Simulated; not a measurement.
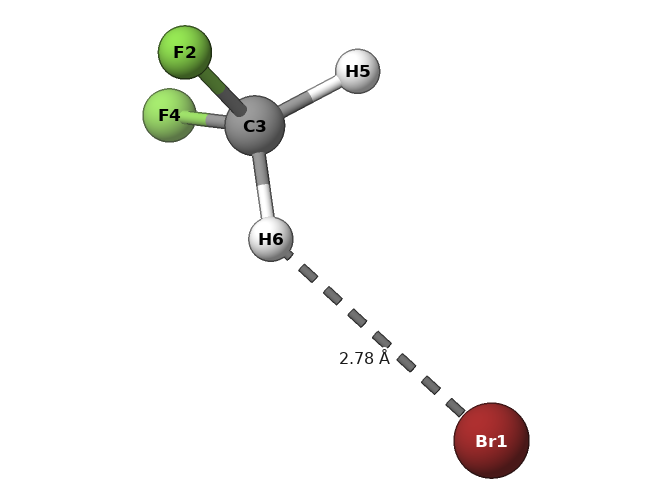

Two molecules or ions; the broken line marks their closest contact (measured against van der Waals radii). The species has charge −1 and is a spin singlet. Geometry: a pair of rigid molecules at a changed separation. Program: an electronic-structure code.

**Which two species are they?**

Br and CH2F2 (`FCF.[Br-]`).

Give the counterpoise-corrected interaction energy (kJ/mol, monomers kept as in the pair) with RHF-CCSD(T) (frozen core)/def2-TZVPPD; ωB97M-V/def2-TZVPPD.

```
                                level  interaction energy (kJ/mol)
RHF-CCSD(T) (frozen core)/def2-TZVPPD                        −43.6
                  ωB97M-V/def2-TZVPPD                        −45.1
```

Time and hardware: 6 timed runs behind this took 1.5 to 13 s of wall time each (median 3.2 s), on 4 threads of AMD EPYC 9R45. The hosts were shared, and the program was a development build.
